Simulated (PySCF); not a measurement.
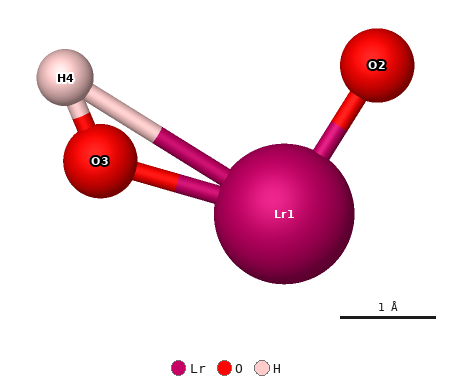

**Figure 1.** The structure as given in the input (ball-and-stick view, seen on its broad side; atoms are numbered from 1 in the order of the input). Sticks mark near contacts. Bond lengths as drawn: H–Lr 2.73 Å, H–O 0.96 Å and Lr–O 1.85 to 2.02 Å.

Run report: LrHO2, single-point calculation

The run: single-point calculation of LrHO2 (Lr(O)(OH)). Method and program: RKS PBE0, Lr Stuttgart RSC 1997 with ECP60, O def2-SVP, H def2-SVP; non-relativistic Hamiltonian with a scalar-relativistic core potential; density fitting (PySCF 2.14.0).

It belongs to a series of runs on one base structure; here: finer grid at the relaxed geometry.

**Input**
```python
mol = gto.M(atom='''
Lr    -0.05628    -0.03856    -0.43494
O      1.08247     0.03146     1.01799
O     -1.92453     0.02082     0.33173
H     -2.20228     0.07564     1.25052''',
    basis={'Lr': 'Stuttgart RSC 1997', 'O': 'def2-SVP', 'H': 'def2-SVP'},
    ecp={'Lr': 'Stuttgart RSC 1997'},
    charge=0, spin=0)
mf = dft.RKS(mol, xc='PBE0')
mf.grids.atom_grid = (75, 302)  # f atoms: at least (60, 302), unpruned
mf = mf.density_fit()  # Lr AutoAux, O def2-universal-JKFIT, H def2-universal-JKFIT
mf.conv_tol = 1e-09; mf.max_cycle = 55
mf.kernel(dm0)
```

The script is an equivalent of the set-up of the self-consistent field. The run itself was carried out by a driver, which started from the orbitals of the step before it where there was one and computed the further properties.

Run on 2 threads of Arm Neoverse N1, 54 GiB of memory available, shared host.

Launch command:
```bash
OMP_NUM_THREADS=2 python <driver script>
```

**The program's output**
```
init E= -1159.40307839985
  HOMO = -0.241710996081923  LUMO = -0.0985661927924184  gap/eV = 3.89517
cycle= 1 E= -1159.4030784155  delta_E= -1.57e-08  |g|= 0.00062  |ddm|= 0.00411
  HOMO = -0.241773511559396  LUMO = -0.098570319362544  gap/eV = 3.89676
cycle= 2 E= -1159.40307828393  delta_E= 1.32e-07  |g|= 0.00172  |ddm|= 0.000989
  HOMO = -0.241720402419537  LUMO = -0.0985652826697461  gap/eV = 3.89545
cycle= 3 E= -1159.40307843335  delta_E= -1.49e-07  |g|= 0.00029  |ddm|= 0.000757
  HOMO = -0.241716486188444  LUMO = -0.0985674215580339  gap/eV = 3.89528
cycle= 4 E= -1159.40307843529  delta_E= -1.94e-09  |g|= 0.000114  |ddm|= 0.000136
  HOMO = -0.241726882785394  LUMO = -0.0985670557421479  gap/eV = 3.89558
cycle= 5 E= -1159.40307843746  delta_E= -2.17e-09  |g|= 3.01e-05  |ddm|= 9.16e-05
  HOMO = -0.241722682688769  LUMO = -0.0985670756983197  gap/eV = 3.89546
cycle= 6 E= -1159.40307843757  delta_E= -1.09e-10  |g|= 2.01e-05  |ddm|= 3.49e-05
  HOMO = -0.241727013199165  LUMO = -0.098566562800805  gap/eV = 3.89559
Extra cycle  E= -1159.4030784372  delta_E= 3.75e-10  |g|= 5.35e-05  |ddm|= 5.11e-05
converged SCF energy = -1159.4030784372
```

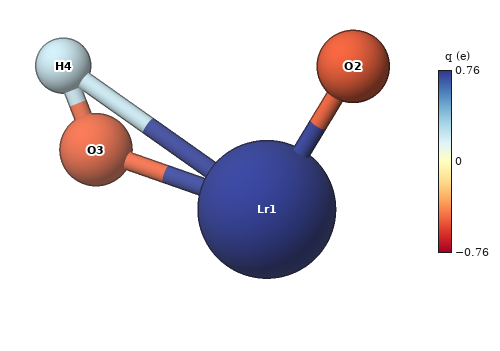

**Figure 2.** Mulliken charges, as the colour of each atom (ball-and-stick view, seen at a tilt; atoms are numbered from 1 in the order of the input). By element: Lr +0.73, O −0.48 to −0.47 and H +0.22 e.

**Key numbers**

| quantity | value |
| --- | --- |
| outcome | converged |
| total energy | −1159.403078 hartree |
| HOMO | −6.58 eV |
| LUMO | −2.68 eV |
| largest force (length of the vector) | 0.006 eV/Å |
| dipole moment | 6.01 D |
| wall time | 30 s (CPU time 61 s) |
| peak memory | 1.1 GiB |
